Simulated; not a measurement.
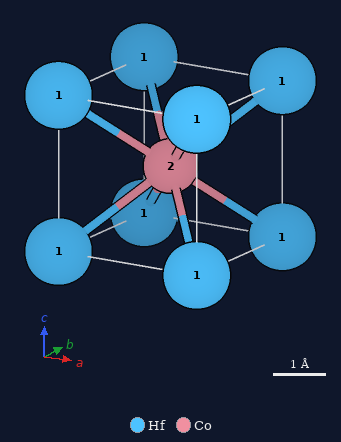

**Figure 1.** The input geometry (ball-and-stick view of the cell of the calculation, seen at an oblique angle; atoms are numbered from 1 in the order of the input). An atom can appear more than once, as a periodic image. Near neighbours in the periodic cell (some may lie outside the picture): Hf has 8 Co at 2.74 Å; Co has 8 Hf at 2.74 Å.

**Single-point calculation, with input and output: HfCo**

The run: single-point calculation of HfCo (2 atoms in the cell). Method and program: DFT, PBE, plane waves, PAW, spin-polarised.

The structure was built on a prototype by a generator; it need not be a known phase. Figures and captions count atoms from 1; the log counts them from 0 in places.

**What the program printed**
```
Engine: dft, aarch64-unknown-linux-gnu
Pseudopotentials: kind: paw
Pseudopotential: Hf, paw, valence charge 26, recommended cutoff 420 eV (normal), Hf.paw
Pseudopotential: Co, paw, valence charge 17, recommended cutoff 420 eV (normal), Co.paw
Functional definition: PBE
  parameter kappa = 0.804
  parameter beta = 0.06672455060314922
  exchange = pbe_x(kappa = kappa, mu = beta*pi^2/3)
  correlation = pbe_c(beta = beta)
Crystal: 2 atoms, lattice volume = 31.706 Å³
Basis set: ecut = 420 eV, 619 PW (Γ), exchange–correlation on 54×54×54 points (8 copies of the dense FFT grid, shifted against one another)
Bands: 27, of which v1, the nominal top of the filled ones, is band 22 counted from 1 (21 counted from 0)
Symmetry: 48 space group operations
Space group: Pm-3m (ITA 221), of the structure as read, at distance tolerance 3.2e-5 Å
Magnetic group: BNS 221.92 (UNI 1594), of the structure as read, at distance tolerance 3.2e-5 Å
k-points: 56 of 1000
Non-local potential: Hf, projectors of the file, l = 0: 3, l = 1: 2, l = 2: 2, l = 3: 3
Non-local potential: Co, projectors of the file, l = 0: 3, l = 1: 2, l = 2: 3, l = 3: 1
PAW form: soft (Blöchl's): semilocal exchange-correlation on the pseudo side does not see the compensation charge
PAW one-centre angular grid: Hf, 590 points (default); XC on 64 Gauss nodes
PAW one-centre angular grid: Co, 590 points (default); XC on 64 Gauss nodes
Initial density: superposition of atomic densities (chi_scale 0.1, normalization cell)
Starting moments: Σ|m| = 1.5 μB on 1 of 2 sites
Initial wavefunctions: pseudopotential atomic-orbital guess
Functional: x = pbe(κ = 0.804, μ = 0.2195149727645171), c = pbe(β = 0.06672455060314922)
iter 1 solved again at ethr=2.13e-3 eV; its pass at ethr=3.10e-3 eV (dr2=9.14e-1 eV) is discarded
SCF iter   1: F=—  HF=-20847.607705 eV  |F-HF|=—  |Δ(HF+E_count)|=         —  Δρ=4.71e-2 (↑4.71e-2 ↓3.54e-2)  dr2=9.16e-1  dr2_m=1.99e-1  M=0.970 μB ∫|m|=1.270 μB  β_m=0.30  ethr=2.13e-3  ⟨swp⟩=1.0  Hψ=14576  notcnv=0
Mixer restart at iter 1: flushing history
SCF iter   2: F=—  HF=-20847.382717 eV  |F-HF|=—  |Δ(HF+E_count)|=   2.25e-1  Δρ=3.88e-2 (↑1.40e-2 ↓3.88e-2)  dr2=5.22e-1  dr2_m=1.38e-1  M=0.905 μB ∫|m|=1.213 μB  β_m=0.39  ethr=2.13e-3  ⟨swp⟩=2.1  Hψ=4490  notcnv=0
SCF iter   3: F=—  HF=-20848.052900 eV  |F-HF|=—  |Δ(HF+E_count)|=   6.70e-1  Δρ=2.20e-2 (↑2.20e-2 ↓1.59e-2)  dr2=1.51e-1  dr2_m=3.40e-2  M=0.946 μB ∫|m|=1.282 μB  β_m=0.41  ethr=1.21e-3  ⟨swp⟩=2.7  Hψ=5089  notcnv=0  defer=91
SCF iter   4: F=—  HF=-20848.152445 eV  |F-HF|=—  |Δ(HF+E_count)|=   9.95e-2  Δρ=1.45e-2 (↑4.28e-3 ↓1.45e-2)  dr2=8.64e-2  dr2_m=9.97e-3  M=0.910 μB ∫|m|=1.229 μB  β_m=0.42  ethr=3.51e-4  ⟨swp⟩=2.9  Hψ=6124  notcnv=0  defer=91
SCF iter   5: F=—  HF=-20848.240594 eV  |F-HF|=—  |Δ(HF+E_count)|=   8.81e-2  Δρ=1.14e-2 (↑1.73e-3 ↓1.14e-2)  dr2=3.66e-2  dr2_m=9.72e-3  M=0.865 μB ∫|m|=1.208 μB  β_m=0.71  ethr=2.01e-4  ⟨swp⟩=2.0  Hψ=4215  notcnv=0  defer=92
SCF iter   6: F=—  HF=-20848.276893 eV  |F-HF|=—  |Δ(HF+E_count)|=   3.63e-2  Δρ=6.03e-3 (↑3.91e-4 ↓6.03e-3)  dr2=9.42e-3  dr2_m=2.55e-3  M=0.835 μB ∫|m|=1.172 μB  β_m=0.85  ethr=8.52e-5  ⟨swp⟩=2.2  Hψ=4679  notcnv=0  defer=100
SCF iter   7: F=—  HF=-20848.276998 eV  |F-HF|=—  |Δ(HF+E_count)|=   1.04e-4  Δρ=3.04e-3 (↑1.96e-3 ↓3.04e-3)  dr2=4.41e-4  dr2_m=1.81e-3  M=0.826 μB ∫|m|=1.154 μB  β_m=0.93  ethr=2.19e-5  ⟨swp⟩=2.0  Hψ=4092  notcnv=0  defer=100
SCF iter   8: F=—  HF=-20848.277379 eV  |F-HF|=—  |Δ(HF+E_count)|=   3.82e-4  Δρ=2.38e-3 (↑2.38e-3 ↓9.42e-4)  dr2=2.53e-3  dr2_m=1.81e-4  M=0.790 μB ∫|m|=1.105 μB  β_m=0.96  ethr=1.03e-6  ⟨swp⟩=3.0  Hψ=6796  notcnv=0  defer=101
SCF iter   9: F=—  HF=-20848.277381 eV  |F-HF|=—  |Δ(HF+E_count)|=   1.05e-6  Δρ=9.46e-4 (↑2.55e-4 ↓9.46e-4)  dr2=1.38e-4  dr2_m=1.03e-4  M=0.788 μB ∫|m|=1.099 μB  β_m=0.98  ethr=1.03e-6  ⟨swp⟩=2.7  Hψ=5978  notcnv=0  defer=101
SCF iter  10: F=—  HF=-20848.277389 eV  |F-HF|=—  |Δ(HF+E_count)|=   8.54e-6  Δρ=7.83e-4 (↑6.79e-4 ↓7.83e-4)  dr2=7.35e-6  dr2_m=1.54e-4  M=0.790 μB ∫|m|=1.107 μB  β_m=0.84  ethr=3.22e-7  ⟨swp⟩=2.0  Hψ=4458  notcnv=0  defer=100
SCF iter  11: F=—  HF=-20848.277387 eV  |F-HF|=—  |Δ(HF+E_count)|=   2.00e-6  Δρ=1.52e-4 (↑1.23e-4 ↓1.52e-4)  dr2=9.20e-7  dr2_m=5.42e-6  M=0.789 μB ∫|m|=1.104 μB  β_m=0.83  ethr=1.71e-8  ⟨swp⟩=2.1  Hψ=4697  notcnv=0  defer=100
SCF iter  12: F=—  HF=-20848.277388 eV  |F-HF|=—  |Δ(HF+E_count)|=   5.42e-7  Δρ=5.05e-5 (↑3.07e-5 ↓5.05e-5)  dr2=1.09e-7  dr2_m=4.74e-7  M=0.789 μB ∫|m|=1.104 μB  β_m=0.82  ethr=2.14e-9  ⟨swp⟩=2.6  Hψ=4773  notcnv=0  defer=101
SCF iter  13: F=—  HF=-20848.277388 eV  |F-HF|=—  |Δ(HF+E_count)|=   1.22e-8  Δρ=6.99e-6 (↑6.99e-6 ↓6.57e-6)  dr2=7.10e-11  dr2_m=1.33e-8  M=0.789 μB ∫|m|=1.103 μB  β_m=0.83  ethr=2.53e-10  ⟨swp⟩=2.0  Hψ=4474  notcnv=0  defer=101
SCF iter  14: F=-20848.277388 eV  HF=-20848.277388 eV  |F-HF|=7.28e-11  |Δ(HF+E_count)|=  1.53e-10  Δρ=4.89e-7 (↑4.89e-7 ↓4.68e-7)  dr2=7.38e-12  dr2_m=6.17e-11  M=0.789 μB ∫|m|=1.103 μB  ethr=1.00e-12  ⟨swp⟩=9.1  Hψ=18715  notcnv=0
SCF 1 converged in 14 iterations: F = -20848.277388 eV  dr2 = 7.38e-12
  greatest PAW one-centre occupation: 1.000 electrons in one spin orbital (limit 2), on the Co atom at site 1 (counted from 0), in its partial waves of l = 1
```

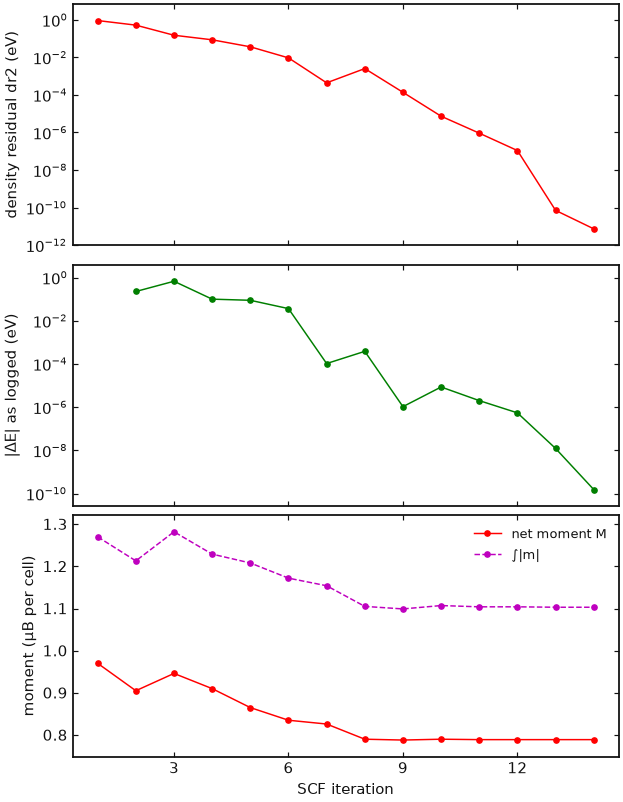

**Figure 2.** Convergence of the self-consistent field: density residual dr2, size of the energy change and magnetic moment against the SCF iteration. The residual comes down, with one marked jump up, by a factor of about 6, at step 8. The net moment goes from 1.0 to 0.8 μB per cell.

```
SCF converged after 14 iterations
Magnetization: 0.7888 μB (21.8944 up, 21.1056 down)
Absolute magnetization: 1.1039 μB (∫|ρ↑−ρ↓|, with the PAW one-centre terms)
Spin contamination: 0.0610 ħ² per cell (⟨S²⟩ above its minimum at these occupations)
Per-site moments (μB) at R_I (Å): [(-0.06369538561438313, 1.13067063514583), (0.9434852819139121, 1.13067063514583)]
Free energy (F): -20848.277388 eV
Harris-Foulkes:  -20848.277388 eV  (|F-HF|=7.28e-11)
Internal energy: -20848.277318 eV  (E = F + TS)
E sigma→0 (E₀):  -20848.277353 eV
Entropy (-TS):   -0.000069 eV (-0.035 meV/atom)
Fermi energy:    20.664275 eV
--- Per-component energies (eV) ---
  E_band       = -159.731977
  E_kinetic    = 880.389350
  E_local      = -7679.222426  (includes V_loc(G=0)·N_el)
  E_nonlocal   = -789.636997
  E_hartree    = 3485.780381
  E_xc         = -459.913229
  E_vxc        = -472.395804  (∫ρ·V_xc dr)
  E_paw        = -8444.711566  (= ΣΔE_a)
  E_vpaw       = 929.572965  (= ΣTr[D̂ρ^β])
  E_aug_tail   = 0.000018  (compensation charges beyond the density's cutoff)
  E_ewald      = -7840.962850
  E_smearing   = -0.000069  (= −TS)
  E_closure    = 0.000000  (closes the sum)
  Σ components = -20848.277388   (vs F -20848.277388, Δ=0.00e0)
--- Forces (eV/Å), atoms counted from 1 ---
  atom   1  Hf    -0.00000000    -0.00000000    -0.00000000
  atom   2  Co     0.00000000     0.00000000     0.00000000
  max |Σ_I F_I| component: 1.41e-28 eV/Å
--- Stress (GPa, compression-positive) ---
       -0.098270       0.000000       0.000000
        0.000000      -0.098270       0.000000
       -0.000000       0.000000      -0.098270
  P = ⅓ Tr σ = -0.0983 GPa (-0.983 kbar)
--- Band table (eV; the first three rows and the last of 112) ---
  k-point 0 ↑: bands = ["-74.9452", "-41.3145", "-38.2199", "-38.2199", "-38.2199", "-9.7999", "-9.7999", "-9.7999", "8.7419", "8.7419", "8.7419", "8.7561", "8.7561", "8.7561", "8.7674", "12.4170", "16.5163", "16.5163", "18.7958", "18.7958", "18.7958", "21.3344", "21.3344", "25.8133", "25.8133", "25.8133", "28.3511"]
  k-point 1 ↑: bands = ["-74.9452", "-41.3127", "-38.2206", "-38.2198", "-38.2198", "-9.8456", "-9.7965", "-9.7965", "8.7399", "8.7433", "8.7433", "8.7514", "8.7573", "8.7573", "8.7662", "12.6277", "16.6006", "16.6193", "18.7866", "18.7866", "18.8227", "21.2452", "21.3678", "25.0684", "25.0684", "25.7775", "27.7135"]
  k-point 2 ↑: bands = ["-74.9451", "-41.3081", "-38.2225", "-38.2196", "-38.2196", "-9.9634", "-9.7876", "-9.7876", "8.7346", "8.7395", "8.7456", "8.7456", "8.7619", "8.7619", "8.7630", "13.2286", "16.8410", "16.8720", "18.7669", "18.7669", "18.8947", "20.9889", "21.3320", "23.9072", "23.9072", "25.6821", "26.6521"]
  k-point 55 ↓: bands = ["-73.8502", "-41.2825", "-37.1600", "-37.1600", "-37.1600", "-10.1918", "-10.1918", "-10.1918", "8.7263", "8.7263", "8.7263", "8.7303", "8.7643", "8.7643", "8.7643", "18.1278", "18.1278", "18.1278", "18.6862", "18.6862", "18.6862", "20.5768", "20.5768", "25.4271", "27.3064", "27.3064", "28.4603"]
```

**File rho_z.tsv**
```
# z_ang	rho[e/angstrom^3]	rho_spin[e/angstrom^3]
# format = dft-planar-average/11
# lattice	3.165056948	0.000000000	0.000000000
# lattice	0.000000000	3.165056948	0.000000000
# lattice	0.000000000	0.000000000	3.165056948
# sites	2
# site	72	0.000000000	0.000000000	0.000000000
# site	27	1.582528474	1.582528474	1.582528474
0.000000	2.745777e0	-1.080595e-2
0.117224	2.599801e0	-1.016046e-2
0.234449	2.210891e0	-8.422865e-3
0.351673	1.700251e0	-6.198464e-3
0.468897	1.202496e0	-3.844063e-3
0.586122	8.116432e-1	-1.429589e-3
0.703346	5.625048e-1	1.484109e-3
0.820570	4.496436e-1	5.639120e-3
0.937795	4.577915e-1	1.085445e-2
1.055019	5.886640e-1	1.732073e-2
1.172243	8.718068e-1	2.932093e-2
1.289468	1.328636e0	5.647240e-2
1.406692	1.876889e0	1.033979e-1
1.523916	2.274799e0	1.468268e-1
1.641141	2.274799e0	1.468268e-1
1.758365	1.876889e0	1.033979e-1
1.875589	1.328636e0	5.647240e-2
1.992814	8.718068e-1	2.932093e-2
2.110038	5.886640e-1	1.732073e-2
2.227262	4.577915e-1	1.085445e-2
2.344487	4.496436e-1	5.639120e-3
2.461711	5.625048e-1	1.484109e-3
2.578935	8.116432e-1	-1.429589e-3
2.696160	1.202496e0	-3.844063e-3
2.813384	1.700251e0	-6.198464e-3
2.930608	2.210891e0	-8.422865e-3
3.047833	2.599801e0	-1.016046e-2
```

**File v_z.tsv**
```
# z_ang	v_es[eV]	v_tot_up[eV]	v_tot_dn[eV]
# format = dft-planar-average/11
# xc	pbe
# density_cutoff_ev	2520
# datasets	Hf=:simpson_from_first_knot:soft	Co=:simpson_from_first_knot:soft
# lattice	3.165056948	0.000000000	0.000000000
# lattice	0.000000000	3.165056948	0.000000000
# lattice	0.000000000	0.000000000	3.165056948
# sites	2
# site	72	0.000000000	0.000000000	0.000000000
# site	27	1.582528474	1.582528474	1.582528474
0.000000	8.740779e0	-5.139083e0	-5.394388e0
0.117224	8.863734e0	-4.889274e0	-5.130192e0
0.234449	9.251948e0	-4.148983e0	-4.348069e0
0.351673	9.952608e0	-2.952468e0	-3.088700e0
0.468897	1.099549e1	-1.368369e0	-1.421345e0
0.586122	1.228993e1	4.195938e-1	4.416472e-1
0.703346	1.348396e1	1.979385e0	2.029240e0
0.820570	1.414846e1	2.833053e0	2.874492e0
0.937795	1.407523e1	2.735744e0	2.745560e0
1.055019	1.337231e1	1.795410e0	1.766139e0
1.172243	1.237099e1	3.831429e-1	3.440965e-1
1.289468	1.136426e1	-1.103866e0	-1.097849e0
1.406692	1.055681e1	-2.302369e0	-2.209636e0
1.523916	1.010365e1	-2.970501e0	-2.810060e0
1.641141	1.010365e1	-2.970501e0	-2.810060e0
1.758365	1.055681e1	-2.302369e0	-2.209636e0
1.875589	1.136426e1	-1.103866e0	-1.097849e0
1.992814	1.237099e1	3.831429e-1	3.440965e-1
2.110038	1.337231e1	1.795410e0	1.766139e0
2.227262	1.407523e1	2.735744e0	2.745560e0
2.344487	1.414846e1	2.833053e0	2.874492e0
2.461711	1.348396e1	1.979385e0	2.029240e0
2.578935	1.228993e1	4.195938e-1	4.416472e-1
2.696160	1.099549e1	-1.368369e0	-1.421345e0
2.813384	9.952608e0	-2.952468e0	-3.088700e0
2.930608	9.251948e0	-4.148983e0	-4.348069e0
3.047833	8.863734e0	-4.889274e0	-5.130192e0
```

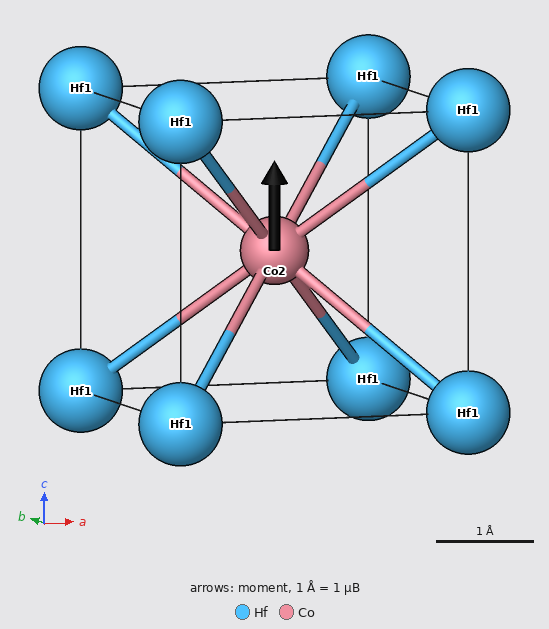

**Figure 3.** Magnetic moments of the sites as black arrows (ball-and-stick view of the cell of the calculation, seen slightly off an axis; atoms are numbered from 1 in the order of the input); small moments hardly show. The run is collinear, so the axis drawn is arbitrary. Site moments: Co2 (0.94 μB); Hf1 (−0.06 μB). They are counted near the atoms and needn't add up to the moment of the cell.

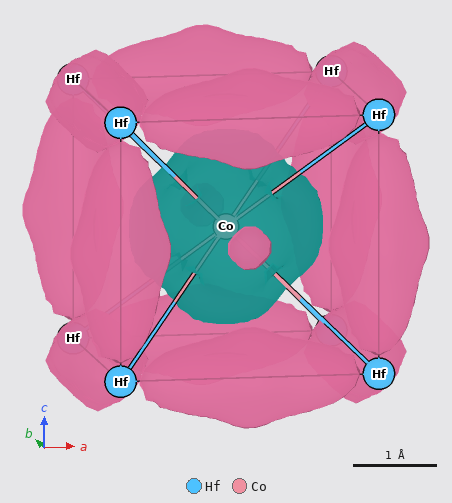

**Figure 4.** Isosurfaces of the magnetisation density (up minus down) at +0.01 (teal) and −0.01 e/Å³ (pink), seen slightly off an axis. Sticks mark near contacts. The outline is the cell set on symmetry axes. The cell of the calculation (2 atoms) carries 0.8 μB net. In a PAW calculation such maps are meaningful between the atoms, not at the nuclei.

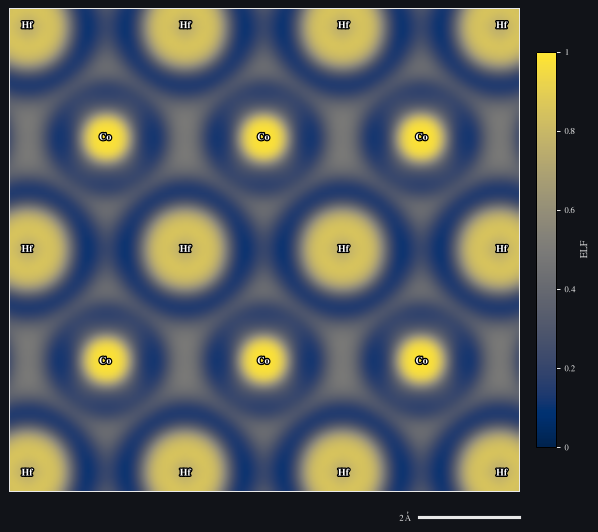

**Figure 5.** Electron localisation function on the (11̄0) plane of the conventional cell. Atoms in the plane: Hf and Co. Hf–Co (2.74 Å): the ELF is about 0.25 at the midpoint. The strong features right at Hf and Co lie inside the PAW spheres (semicore, d or f shells) and say nothing about bonding.

The run was set up as follows.

**Input**
```yaml
crystal:
  lattice:
    - [3.1650569482, 0.0, 0.0]
    - [0.0, 3.1650569482, 0.0]
    - [0.0, 0.0, 3.1650569482]
  atoms:
    - { symbol: Hf, position: [0.0, 0.0, 0.0] }
    - { symbol: Co, position: [0.5, 0.5, 0.5], spin: 1.5 }
basis:
  ecutwfc: 420
  ecutrho_ratio: 6
kpoints:
  mp_grid: { grid: [10, 10, 10] }
hamiltonian:
  xc: pbe
scf:
  occupations: { method: fermi_dirac, width: 0.005 }
  mixing: { preconditioner: none }
output:
  forces: true
  stress: true
  write_density: true
  write_potential: true
  elf: true
  volumetric_format: npy
magnetization:
  spin_polarized: true
```

Command:
```bash
dft run input.yaml --threads 2 --pin off --max-ram 2662MiB --backend cpu --events-out ev --progress --plain --runs-dir out
```

**Key numbers**

```json
{"quantity": "outcome", "value": "converged"}
{"quantity": "space group (tolerance 0.01 Å)", "value": "Pm-3m (221)"}
{"quantity": "electrons treated", "value": "43"}
{"quantity": "free energy", "value": "−20848.2774 eV"}
{"quantity": "Fermi energy", "value": "20.664 eV"}
{"quantity": "net moment of the cell", "value": "0.79 μB"}
{"quantity": "integrated absolute moment", "value": "1.10 μB"}
{"quantity": "pressure", "value": "−0.10 GPa"}
{"quantity": "largest force (length of the vector)", "value": "under 0.001 eV/Å"}
{"quantity": "hardware", "value": "2 threads of Arm Neoverse V1, 24 GiB of memory available, shared host"}
{"quantity": "wall time", "value": "7.2 s (CPU time 14 s)"}
{"quantity": "peak memory", "value": "0.39 GiB"}
```

**Remarks**

Settings chosen away from the usual ones: basis.ecutrho_ratio = 6, scf.occupations.method = "fermi_dirac", scf.occupations.width = 0.005, scf.mixing.preconditioner = "none". Spin–orbit coupling is left out, which matters for Hf.
